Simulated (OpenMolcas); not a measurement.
## Single-point calculation of C$_{5}$H$_{7}$N (part 1 of 2)

The run: single-point calculation of C$_{5}$H$_{7}$N (1-methylpyrrole), SMILES Cn1cccc1. Method and program: HF/ANO-S-MB, RHF (OpenMolcas 26.06).

The geometry comes from this level: GFN2-xTB.

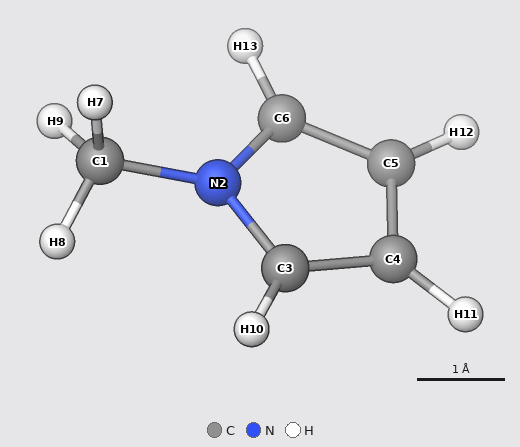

**Figure 1.** The structure as given in the input (ball-and-stick view, seen at a tilt; atoms are numbered from 1 in the order of the input). Bond lengths as drawn: C–C 1.37 to 1.41 Å, C–H 1.07 to 1.10 Å and C–N 1.36 to 1.43 Å.

Input file
```
* C5H7N Hartree-Fock

&GATEWAY
 Coord
 13
 bohr
 C     -0.49045952    -1.49396078     3.14852939
 N     -0.15748978    -0.35568425     0.71146299
 C      0.79954312    -1.52179645    -1.36504367
 C      0.91685732     0.19246861    -3.29730753
 C      0.00047243     2.50050451    -2.34505563
 C     -0.63717785     2.09736923     0.12808564
 H      1.21535846    -1.29710801     4.30354889
 H     -0.90610478    -3.50045308     2.93327069
 H     -2.05615430    -0.59023706     4.13640262
 H      1.31541946    -3.48187708    -1.31935009
 H      1.57676858    -0.16221409    -5.18009836
 H     -0.17268317     4.24426818    -3.36265426
 H     -1.40431217     3.36870138     1.50819042
 Basis
 ANO-S-MB
 Group
 NoSym

&SEWARD

&SCF
 PrOrbitals
 1 1
```

Launched with:
```bash
export MOLCAS_MEM=1860
pymolcas step1.inp > step1.log
```

The program's output
```
--- Start Module: gateway ---

                                              &GATEWAY

                       available to each process: 1.9 GB of memory, 1 thread

++    Symmetry information:
      ---------------------

                    Character Table for C1

                             E
                    a        1  x, y, xy, Rz, z, xz, Ry, yz, Rx, I
--

++    Basis set information:
      ----------------------

      Basis set label: C.ANO-S...2S1P.

      Electronic valence basis set:
      ------------------
      Associated Effective Charge   6.000000 au
      Associated Actual Charge      6.000000 au
      Nuclear Model: Point charge

      Shell  nPrim  nBasis  Cartesian Spherical Contaminant
         s      10       2        X
         p       6       1        X

      Basis set label: N.ANO-S...2S1P.

      Electronic valence basis set:
      ------------------
      Associated Effective Charge   7.000000 au
      Associated Actual Charge      7.000000 au
      Nuclear Model: Point charge

      Shell  nPrim  nBasis  Cartesian Spherical Contaminant
         s      10       2        X
         p       6       1        X

      Basis set label: C.ANO-S...2S1P.

      Electronic valence basis set:
      ------------------
      Associated Effective Charge   6.000000 au
      Associated Actual Charge      6.000000 au
      Nuclear Model: Point charge

      Shell  nPrim  nBasis  Cartesian Spherical Contaminant
         s      10       2        X
         p       6       1        X

      Basis set label: H.ANO-S...1S.

      Electronic valence basis set:
      ------------------
      Associated Effective Charge   1.000000 au
      Associated Actual Charge      1.000000 au
      Nuclear Model: Point charge

      Shell  nPrim  nBasis  Cartesian Spherical Contaminant
         s       7       1        X
--

++    Molecular structure info:
      -------------------------

                    ************************************************
                    **** Cartesian Coordinates / bohr, angstrom ****
                    ************************************************

     Center  Label                x              y              z                     x              y              z
        1      C1              -0.490460      -1.493961       3.148529             -0.259540      -0.790570       1.666130
        2      N2              -0.157490      -0.355684       0.711463             -0.083340      -0.188220       0.376490
        3      C3               0.799543      -1.521796      -1.365044              0.423100      -0.805300      -0.722350
        4      C4               0.916857       0.192469      -3.297308              0.485180       0.101850      -1.744860
        5      C5               0.000472       2.500505      -2.345056              0.000250       1.323210      -1.240950
        6      C6              -0.637178       2.097369       0.128086             -0.337180       1.109880       0.067780
        7      H7               1.215358      -1.297108       4.303549              0.643140      -0.686400       2.277340
        8      H8              -0.906105      -3.500453       2.933271             -0.479490      -1.852360       1.552220
        9      H9              -2.056154      -0.590237       4.136403             -1.088070      -0.312340       2.188890
       10      H10              1.315419      -3.481877      -1.319350              0.696090      -1.842530      -0.698170
       11      H11              1.576769      -0.162214      -5.180098              0.834390      -0.085840      -2.741190
       12      H12             -0.172683       4.244268      -3.362654             -0.091380       2.245970      -1.779440
       13      H13             -1.404312       3.368701       1.508190             -0.743130       1.782640       0.798100

                    ***************************************
                    *    InterNuclear Distances / bohr    *
                    ***************************************

               1 C1            2 N2            3 C3            4 C4            5 C5            6 C6
    1 C1       0.000000
    2 N2       2.710320        0.000000
    3 C3       4.694382        2.566634        0.000000
    4 C4       6.809802        4.186279        2.585752        0.000000
    5 C5       6.810011        4.186296        4.216378        2.659619        0.000000
    6 C6       4.694918        2.566691        4.170367        4.216277        2.585642        0.000000
    7 H7       2.069453        3.959049        5.688262        7.751191        7.752532        5.691121
    8 H8       2.060366        3.922553        5.029893        7.468666        8.043264        6.267136
    9 H9       2.060100        3.923029        6.268072        8.044344        7.469384        5.030241
   10 H10      5.212960        4.008334        2.027346        4.191895        6.210479        6.085696
   11 H11      8.684067        6.144557        4.123977        2.026372        4.196695        6.179328
   12 H12      8.684686        6.144772        6.179253        4.196242        2.026376        4.124342
   13 H13      5.212612        4.007542        6.085180        6.210402        4.192218        2.027183

               7 H7            8 H8            9 H9           10 H10          11 H11          12 H12
    7 H7       0.000000
    8 H8       3.351567        0.000000
    9 H9       3.351179        3.352536        0.000000
   10 H10      6.033260        4.797947        7.035221        0.000000
   11 H11      9.558147        9.117854       10.008922        5.098416        0.000000
   12 H12      9.560553       10.007861        9.118978        8.129137        5.077477        0.000000
   13 H13      6.037092        7.033089        4.796414        7.894451        8.129417        5.099868

              13 H13
   13 H13      0.000000

                    *******************************************
                    *    InterNuclear Distances / angstrom    *
                    *******************************************

               1 C1            2 N2            3 C3            4 C4            5 C5            6 C6
    1 C1       0.000000
    2 N2       1.434240        0.000000
    3 C3       2.484160        1.358204        0.000000
    4 C4       3.603592        2.215284        1.368321        0.000000
    5 C5       3.603702        2.215292        2.231211        1.407410        0.000000
    6 C6       2.484444        1.358234        2.206863        2.231158        1.368263        0.000000
    7 H7       1.095107        2.095039        3.010099        4.101754        4.102463        3.011612
    8 H8       1.090299        2.075726        2.661705        3.952248        4.256312        3.316426
    9 H9       1.090158        2.075977        3.316921        4.256884        3.952628        2.661889
   10 H10      2.758580        2.121119        1.072825        2.218255        3.286444        3.220412
   11 H11      4.595410        3.251559        2.182315        1.072310        2.220795        3.269959
   12 H12      4.595738        3.251673        3.269920        2.220556        1.072312        2.182508
   13 H13      2.758395        2.120700        3.220139        3.286403        2.218426        1.072739

               7 H7            8 H8            9 H9           10 H10          11 H11          12 H12
    7 H7       0.000000
    8 H8       1.773573        0.000000
    9 H9       1.773368        1.774086        0.000000
   10 H10      3.192663        2.538964        3.722878        0.000000
   11 H11      5.057953        4.824960        5.296494        2.697965        0.000000
   12 H12      5.059227        5.295932        4.825555        4.301754        2.686885        0.000000
   13 H13      3.194692        3.721751        2.538153        4.177563        4.301902        2.698734

              13 H13
   13 H13      0.000000

                    **************************************
                    *    Valence Bond Angles / degree    *
                    **************************************
                          Atom centers                 Phi
                      2 N2       1 C1       7 H7       111.14
                      2 N2       1 C1       8 H8       109.87
                      2 N2       1 C1       9 H9       109.90
                      7 H7       1 C1       8 H8       108.50
                      7 H7       1 C1       9 H9       108.49
                      8 H8       1 C1       9 H9       108.90
                      1 C1       2 N2       3 C3       125.62
                      1 C1       2 N2       6 C6       125.65
                      3 C3       2 N2       6 C6       108.66
                      2 N2       3 C3       4 C4       108.68
                      2 N2       3 C3      10 H10      121.06
                      4 C4       3 C3      10 H10      130.26
                      3 C3       4 C4       5 C5       106.99
                      3 C3       4 C4      11 H11      126.37
                      5 C5       4 C4      11 H11      126.64
                      4 C4       5 C5       6 C6       106.99
                      4 C4       5 C5      12 H12      126.61
                      6 C6       5 C5      12 H12      126.40
                      2 N2       6 C6       5 C5       108.68
                      2 N2       6 C6      13 H13      121.02
                      5 C5       6 C6      13 H13      130.29

           ***************************************************************
           *              Valence Dihedral Angles / degree               *
           ***************************************************************
                    Atom centers                       Phi1     Phi2     Theta
           3 C3       2 N2       1 C1       7 H7        125.62   111.14    88.29
           3 C3       2 N2       1 C1       8 H8        125.62   109.87   -31.80
           3 C3       2 N2       1 C1       9 H9        125.62   109.90  -151.61
           6 C6       2 N2       1 C1       7 H7        125.65   111.14   -88.47
           6 C6       2 N2       1 C1       8 H8        125.65   109.87   151.44
           6 C6       2 N2       1 C1       9 H9        125.65   109.90    31.63
           1 C1       2 N2       3 C3       4 C4        125.62   108.68  -177.65
           1 C1       2 N2       3 C3      10 H10       125.62   121.06     2.70
           6 C6       2 N2       3 C3      10 H10       108.66   121.06   179.93
           1 C1       2 N2       6 C6       5 C5        125.65   108.68   177.65
           1 C1       2 N2       6 C6      13 H13       125.65   121.02    -2.70
           3 C3       2 N2       6 C6       5 C5        108.66   108.68     0.43
           3 C3       2 N2       6 C6      13 H13       108.66   121.02  -179.92
           4 C4       3 C3       2 N2       6 C6        108.68   108.66    -0.43
           2 N2       3 C3       4 C4       5 C5        108.68   106.99     0.26
           2 N2       3 C3       4 C4      11 H11       108.68   126.37  -179.55
          10 H10      3 C3       4 C4      11 H11       130.26   126.37     0.05
           5 C5       4 C4       3 C3      10 H10       106.99   130.26   179.86
           3 C3       4 C4       5 C5       6 C6        106.99   106.99     0.00
           3 C3       4 C4       5 C5      12 H12       106.99   126.61  -179.81
          11 H11      4 C4       5 C5      12 H12       126.64   126.61     0.00
           6 C6       5 C5       4 C4      11 H11       106.99   126.64   179.81
           4 C4       5 C5       6 C6      13 H13       106.99   130.29  -179.87
          12 H12      5 C5       6 C6      13 H13       126.40   130.29    -0.06
           2 N2       6 C6       5 C5       4 C4        108.68   106.99    -0.26
           2 N2       6 C6       5 C5      12 H12       108.68   126.40   179.55
--

            Nuclear Potential Energy            225.69773584 au

--- Stop Module: gateway /rc=_RC_ALL_IS_WELL_ ---

--- Start Module: seward ---

                                              &SEWARD

                       available to each process: 1.9 GB of memory, 1 thread

               SEWARD will generate:
                  Multipole Moment integrals up to order  2
                  Kinetic Energy integrals
                  Nuclear Attraction integrals (point charge)
                  One-Electron Hamiltonian integrals
                  Velocity integrals
                  Orbital angular momentum around (  0.0547   0.1836  -0.3919 )
                  Velocity quadrupole around (  0.0547   0.1836  -0.3919 )
                  Two-Electron Repulsion integrals

                   Integrals are discarded if absolute value <: 1.00E-14
                   Integral cutoff threshold is set to       <: 1.00E-16

            Nuclear Potential Energy            225.69773584 au

      Basis set specifications :
      Symmetry species         a
      Basis functions           37

--- Stop Module: seward /rc=_RC_ALL_IS_WELL_ ---
--- Module seward spent 1 second ---

--- Start Module: scf ---

                                                &SCF

                       available to each process: 1.9 GB of memory, 1 thread

++    Input section:
      --------------
```

The OpenMolcas run behind this (13 atoms in its input) needed 2.4 s on one thread of Arm Neoverse V2. The host was shared with other jobs.
